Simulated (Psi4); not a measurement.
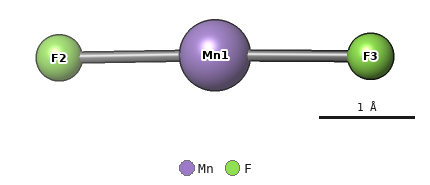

Fig. 1: The input geometry (ball-and-stick view, seen at a tilt; atoms are numbered from 1 in the order of the input). Sticks mark near contacts. Bond lengths as drawn: F–Mn 1.71 Å.

**MnF₂: property calculation**

MnF₂, multiplicity 6, computed with mPW1B95/STO-6G, UKS, dispersion D4 (Psi4 1.11).

The geometry comes from this level: GFN2-xTB.

**The input (calc.py)**
```python
import psi4

psi4.set_memory(1600000000)
psi4.set_num_threads(1)
psi4.set_output_file('output.dat', False)

geom = psi4.geometry("""
0 6
Mn    -0.010940    -0.006290    -0.000170
F     -0.010150    -0.016210     1.705750
F      0.021090     0.022500    -1.705580
""")

psi4.set_options({
    'basis': 'STO-6G',
    'reference': 'uks',
    'scf_type': 'pk',
})

E, wfn = psi4.energy('mpw1b95-d4', return_wfn=True)
psi4.oeprop(wfn, 'MULTIPOLE(3)', 'MAYER_INDICES', 'NO_OCCUPATIONS', 'MULLIKEN_CHARGES')
print(f'total energy {E:.8f} hartree = {E * 27.211386:.5f} eV')
for k, v in sorted(psi4.core.scalar_variables().items()):
    print(f'{k:45s} {v:18.10f}')
```

Hardware: 1 thread of Intel Xeon (Sapphire Rapids), 16 GiB of memory available, shared host.

Run as:
```bash
python calc.py
```

**Log**
```
Psi4 1.11 release

   => Loading Basis Set <=

    Name: STO-6G
    Role: ORBITAL
    Keyword: BASIS

   => MPW1B95-D4(BJ,EEQ)ATM: Empirical Dispersion <=

        a1 =       0.415851
        a2 =       4.991549
       alp =      16.000000
        s6 =       1.000000
        s8 =       0.500930
        s9 =       1.000000
        ga =       3.000000
        gc =       2.000000
        wf =       6.000000

         ---------------------------------------------------------
                                   SCF
                              UKS Reference
                        1 Threads,   1525 MiB Core
         ---------------------------------------------------------

  ==> Geometry <==

    Molecular point group: cs
    Full point group: Cs

    Geometry (in Angstrom), charge = 0, multiplicity = 6:

       Center              X                  Y                   Z               Mass
    ------------   -----------------  -----------------  -----------------  -----------------
         MN           0.007739204705    -0.000104259277     0.000000000000    54.938043910000
         F            0.011999512073     1.705839446325     0.000000000000    18.998403162730
         F           -0.034379117572    -1.705537957791     0.000000000000    18.998403162730

  Running in cs symmetry.

  Rotational constants: A =   2094.21046  B =      0.15246  C =      0.15245 [cm^-1]
  Rotational constants: A = 62782850.15389  B =   4570.77975  C =   4570.44701 [MHz]
  Nuclear repulsion =  152.151313690267244

  Charge       = 0
  Multiplicity = 6
  Electrons    = 43
  Nalpha       = 24
  Nbeta        = 19

  ==> Algorithm <==

  SCF Algorithm Type is PK.
  DIIS enabled.
  MOM disabled.
  Fractional occupation disabled.
  Guess Type is SAD.
  Energy threshold   = 1.00e-06
  Density threshold  = 1.00e-06
  Integral threshold = 1.00e-12

  ==> Primary Basis <==

  Basis Set: STO-6G
    Blend: STO-6G
    Number of shells: 14
    Number of basis functions: 28
    Number of Cartesian functions: 29
    Spherical Harmonics?: true
    Max angular momentum: 2

  ==> DFT Potential <==

   => LibXC <=

    Version 7.1.2

   => Composite Functional: MPW1B95-D4BJEEQATM <=

    mPW1B95-d4bjeeqatm Hyb-GGA Exchange-Correlation Functional

    Deriv               =              1
    GGA                 =           TRUE
    Meta                =           TRUE

    Exchange Hybrid     =           TRUE
    MP2 Hybrid          =          FALSE

   => Exchange Functionals <=

    0.6900   mPW91 of Adamo & Barone

   => Exact (HF) Exchange <=

    0.3100               HF

   => Correlation Functionals <=

    1.0000   Becke correlation 95

   => LibXC Density Thresholds  <==

    XC_HYB_MGGA_XC_MPW1B95:  1.00E-14

   => Molecular Quadrature <=

    Radial Scheme          =       TREUTLER
    Pruning Scheme         =           NONE
    Nuclear Scheme         =       TREUTLER

    Blocking Scheme        =         OCTREE
    BS radius alpha        =              1
    Pruning alpha          =              1
    Radial Points          =             75
    Spherical Points       =            302
    Total Points           =          64538
    Total Blocks           =            561
    Max Points             =            256
    Max Functions          =             27
    Weights Tolerance      =       1.00E-15

  ==> Integral Setup <==

  Using in-core PK algorithm.
   Calculation information:
      Number of atoms:                   3
      Number of AO shells:              14
      Number of primitives:             84
      Number of atomic orbitals:        29
      Number of basis functions:        28

      Integral cutoff                 1.00e-12
      Number of threads:                 1

  Performing in-core PK
  Using 165242 doubles for integral storage.
  We computed 4841 shell quartets total.
  Whereas there are 5565 unique shell quartets.

  ==> DiskJK: Disk-Based J/K Matrices <==

    J tasked:                  Yes
    K tasked:                  Yes
    wK tasked:                  No
    Memory [MiB]:             1035
    Schwarz Cutoff:          1E-12

  Cached 100.0% of DFT collocation blocks in 0.107 [GiB].

  Minimum eigenvalue in the overlap matrix is 3.2696987964E-01.
  Reciprocal condition number of the overlap matrix is 1.8484490926E-01.
    Using symmetric orthogonalization.

  ==> Pre-Iterations <==

  SCF Guess: Superposition of Atomic Densities via on-the-fly atomic UHF (no occupation information).

   -------------------------
    Irrep   Nso     Nmo
   -------------------------
     A'        21      21
     A"         7       7
   -------------------------
    Total      28      28
   -------------------------

  ==> Iterations <==

                        Total Energy        Delta E     RMS |[F,P]|

   @UKS iter SAD: -1343.60520656473545   -1.34361e+03   0.00000e+00
   @UKS iter   1: -1344.78351271075553   -1.17831e+00   1.62374e-02 DIIS/ADIIS
   @UKS iter   2: -1344.86077669387328   -7.72640e-02   1.11110e-02 DIIS/ADIIS
   @UKS iter   3: -1344.89321113622168   -3.24344e-02   5.43978e-03 DIIS/ADIIS
   @UKS iter   4: -1344.90405974083819   -1.08486e-02   8.64905e-04 DIIS/ADIIS
   @UKS iter   5: -1344.90453521860127   -4.75478e-04   1.85905e-04 DIIS/ADIIS
   @UKS iter   6: -1344.90456020872762   -2.49901e-05   1.20608e-05 DIIS
   @UKS iter   7: -1344.90456039706032   -1.88333e-07   3.21729e-06 DIIS
   @UKS iter   8: -1344.90456041013499   -1.30747e-08   4.67868e-07 DIIS
  Energy and wave function converged.

  ==> Post-Iterations <==

   Electrons on quadrature grid:
      Nalpha   =   23.9999897215 ; deviation = -1.028e-05
      Nbeta    =   18.9999893713 ; deviation = -1.063e-05
      Ntotal   =   42.9999790928 ; deviation = -2.091e-05

   @Spin Contamination Metric:   1.790134046E-02
   @S^2 Expected:                8.750000000E+00
   @S^2 Observed:                8.767901340E+00
   @S   Expected:                2.500000000E+00
   @S   Observed:                2.500000000E+00

    Orbital Energies [Eh]
    ---------------------

    Alpha Occupied:

       1Ap  -236.457675     2Ap   -26.886377     3Ap   -24.805348
       4Ap   -24.805060     5Ap   -23.723679     1App  -23.719593
       6Ap   -23.719593     7Ap    -3.198287     8Ap    -2.197730
       2App   -2.192435     9Ap    -2.192434    10Ap    -1.061346
      11Ap    -1.044846    12Ap    -0.299609    13Ap    -0.240814
       3App   -0.240814    14Ap    -0.234015     4App   -0.233852
      15Ap    -0.226991    16Ap    -0.144870    17Ap    -0.131738
       5App   -0.131737     6App   -0.101773    18Ap    -0.101744

    Alpha Virtual:

      19Ap     0.147053     7App    0.147059    20Ap     0.253782
      21Ap     0.447771

    Beta Occupied:

       1Ap  -236.455333     2Ap   -26.844077     3Ap   -24.805935
       4Ap   -24.805646     5Ap   -23.690528     1App  -23.679752
       6Ap   -23.679752     7Ap    -2.956308     8Ap    -1.951566
       9Ap    -1.912592     2App   -1.912592    10Ap    -1.062857
      11Ap    -1.045606    12Ap    -0.285520     3App   -0.235960
      13Ap    -0.235959    14Ap    -0.233705    15Ap    -0.207612
       4App   -0.207610

    Beta Virtual:

      16Ap     0.038657     5App    0.191143    17Ap     0.191169
      18Ap     0.316290     6App    0.316326    19Ap     0.317969
       7App    0.317971    20Ap     0.400708    21Ap     0.479375

    Final Occupation by Irrep:
             Ap   App
    DOCC [    15,    4 ]
    SOCC [     3,    2 ]
    NA   [    18,    6 ]
    NB   [    15,    4 ]

  @UKS Final Energy: -1344.90456041013499

   => Energetics <=

    Nuclear Repulsion Energy =            152.1513136902672443
    One-Electron Energy =               -2162.8895365628004583
    Two-Electron Energy =                 717.4655078715609307
    DFT Exchange-Correlation Energy =     -51.6311746713733797
    Empirical Dispersion Energy =          -0.0006707377892755
    VV10 Nonlocal Energy =                  0.0000000000000000
    Total Energy =                      -1344.9045604101349909

  UHF NO Occupations:
  HONO-2 :    6App 1.0000000
  HONO-1 :   17 Ap 1.0000000
  HONO-0 :   18 Ap 1.0000000
  LUNO+0 :   19 Ap 0.0049868
  LUNO+1 :    7App 0.0018052
  LUNO+2 :   20 Ap 0.0018023
  LUNO+3 :   21 Ap 0.0003722

Computation Completed

Properties will be evaluated at   0.000000,   0.000000,   0.000000 [a0]

Properties computed using the SCF density matrix

 Multipole Moments:

 ------------------------------------------------------------------------------------
     Multipole            Electronic (a.u.)      Nuclear  (a.u.)        Total (a.u.)
 ------------------------------------------------------------------------------------

 L = 1.  Multiply by 2.5417464519 to convert [e a0] to [Debye]
 Dipole X            :          0.0241991           -0.0149975            0.0092016
 Dipole Y            :         -0.0002740            0.0002020           -0.0000720
 Dipole Z            :          0.0000000            0.0000000            0.0000000
 Magnitude           :                                                    0.0092019

 ------------------------------------------------------------------------------------

	total time  =          5 seconds =       0.08 minutes

Properties will be evaluated at   0.000000,   0.000000,   0.000000 [a0]
OEProp: No title given, name of density matrix used for the following properties is 'SCF alpha density'

 Multipole Moments:

 ------------------------------------------------------------------------------------
     Multipole            Electronic (a.u.)      Nuclear  (a.u.)        Total (a.u.)
 ------------------------------------------------------------------------------------

 L = 1.  Multiply by 2.5417464519 to convert [e a0] to [Debye]
 Dipole X            :          0.0241991           -0.0149975            0.0092016
 Dipole Y            :         -0.0002740            0.0002020           -0.0000720
 Dipole Z            :          0.0000000            0.0000000            0.0000000
 Magnitude           :                                                    0.0092019

 L = 2.  Multiply by 1.3450342976 to convert [e a0^2] to [Debye ang]
 Quadrupole XX       :        -15.6014262            0.0479615          -15.5534647
 Quadrupole XY       :         -2.6255574            2.5423018           -0.0832556
 Quadrupole XZ       :          0.0000000            0.0000000            0.0000000
 Quadrupole YY       :       -208.6882402          187.0121361          -21.6761041
 Quadrupole YZ       :          0.0000000            0.0000000            0.0000000
 Quadrupole ZZ       :        -15.5517183            0.0000000          -15.5517183
 Traceless XX        :         64.3457021          -62.3054044            2.0402977
 Traceless YY        :       -128.7411120          124.6587702           -4.0823417
 Traceless ZZ        :         64.3954099          -62.3533659            2.0420440

 L = 3.  Multiply by 0.7117614979 to convert [e a0^3] to [Debye ang^2]
 Octupole XXX        :         -0.1242192           -0.0022847           -0.1265039
 Octupole XXY        :          0.1115638           -0.1075139            0.0040500
 Octupole XXZ        :          0.0000000            0.0000000            0.0000000
 Octupole XYY        :          4.0383451           -3.9530470            0.0852981
 Octupole XYZ        :          0.0000000            0.0000000            0.0000000
 Octupole XZZ        :         -0.0421890            0.0000000           -0.0421890
 Octupole YYY        :         -0.1626774            0.1598198           -0.0028576
 Octupole YYZ        :          0.0000000            0.0000000            0.0000000
 Octupole YZZ        :          0.0005825            0.0000000            0.0005825
 Octupole ZZZ        :          0.0000000            0.0000000            0.0000000

 ------------------------------------------------------------------------------------
  Mulliken Charges: (a.u.)
   Center  Symbol    Alpha    Beta     Spin     Total
       1    MN    14.80403  9.67546  5.12857  0.52050
       2     F     4.59798  4.66227 -0.06429 -0.26024
       3     F     4.59799  4.66227 -0.06428 -0.26026

   Total alpha = 24.00000, Total beta = 19.00000, Total charge = -0.00000

  Mayer Bond Indices:

  Total Bond Index:
  Irrep: 1 Size: 3 x 3

                 1                   2                   3

    1     0.00000000000000     1.20578550377875     1.20575885185727
    2     1.20578550377875     0.00000000000000     0.06788477284230
    3     1.20575885185727     0.06788477284230     0.00000000000000

  Alpha Contribution:
  Irrep: 1 Size: 3 x 3

                 1                   2                   3

    1     0.00000000000000     0.63479587423204     0.63477939763765
    2     0.63479587423204     0.00000000000000     0.04754865210643
    3     0.63477939763765     0.04754865210643     0.00000000000000

  Beta Contribution:
  Irrep: 1 Size: 3 x 3

                 1                   2                   3

    1     0.00000000000000     0.57098962954672     0.57097945421961
    2     0.57098962954672     0.00000000000000     0.02033612073587
    3     0.57097945421961     0.02033612073587     0.00000000000000

  Atomic Valences:

 #  #
 Irrep: 1
      1:    2.411544355636017
      2:    1.273670276621055
      3:    1.273643624699568

  Natural Orbital Occupations:

  Alpha Occupations:
  HONO-2 :   16 Ap    1.000
  HONO-1 :   17 Ap    1.000
  HONO-0 :   18 Ap    1.000
  LUNO+0 :   19 Ap    0.000
  LUNO+1 :    7App   -0.000
  LUNO+2 :   20 Ap   -0.000
  LUNO+3 :   21 Ap   -0.000

  Beta Occupations:
  HONO-2 :   13 Ap    1.000
  HONO-1 :   14 Ap    1.000
  HONO-0 :   15 Ap    1.000
  LUNO+0 :   16 Ap    0.000
  LUNO+1 :    5App    0.000
  LUNO+2 :   17 Ap    0.000
  LUNO+3 :    6App   -0.000

  Total Occupations:
  HONO-2 :   13 Ap    2.000
  HONO-1 :   14 Ap    2.000
  HONO-0 :   15 Ap    2.000
  LUNO+0 :    5App    1.000
  LUNO+1 :   16 Ap    1.000
  LUNO+2 :   17 Ap    1.000
  LUNO+3 :    6App    1.000
```

**Standard output**
```
total energy -1344.90456041 hartree = -36596.71713 eV
CURRENT ENERGY                                  -1344.9045604101
CURRENT REFERENCE ENERGY                        -1344.9045604101
DD SOLVATION ENERGY                                 0.0000000000
DFT FUNCTIONAL TOTAL ENERGY                     -1344.9038896723
DFT TOTAL ENERGY                                -1344.9045604101
DFT VV10 ENERGY                                     0.0000000000
DFT XC ENERGY                                     -51.6311746714
DISPERSION CORRECTION ENERGY                       -0.0006707378
GRID ELECTRONS ALPHA                               23.9999897215
GRID ELECTRONS BETA                                18.9999893713
GRID ELECTRONS TOTAL                               42.9999790928
MPW1B95-D4(BJ,EEQ)ATM DISPERSION CORRECTION ENERGY      -0.0006707378
NUCLEAR REPULSION ENERGY                          152.1513136903
ONE-ELECTRON ENERGY                             -2162.8895365628
PCM POLARIZATION ENERGY                             0.0000000000
PE ENERGY                                           0.0000000000
SCF ITERATION ENERGY                            -1344.9045604101
SCF ITERATIONS                                      8.0000000000
SCF TOTAL ENERGY                                -1344.9045604101
TWO-ELECTRON ENERGY                               717.4655078716
XC GRID RADIAL POINTS                              75.0000000000
XC GRID SPHERICAL POINTS                          302.0000000000
XC GRID TOTAL POINTS                            64538.0000000000
```

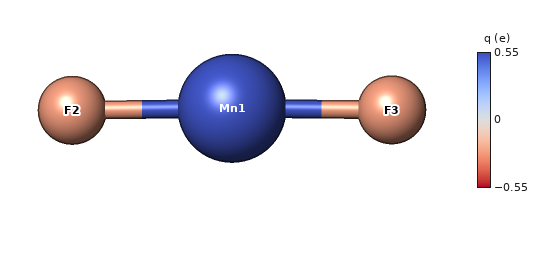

Fig. 2: Mulliken charges, as the colour of each atom (ball-and-stick view, seen on its broad side; atoms are numbered from 1 in the order of the input). By element: Mn +0.52 and F −0.26 e.

**Key numbers**

| quantity | value |
| --- | --- |
| outcome | converged |
| total energy | −1344.904560 hartree |
| dispersion energy | −0.000671 hartree |
| basis functions | 28 |
| ⟨S²⟩ | 8.768 |
| dipole moment | 0.02 D |
| wall time | 6 s |
| peak memory | 2.9 GiB |
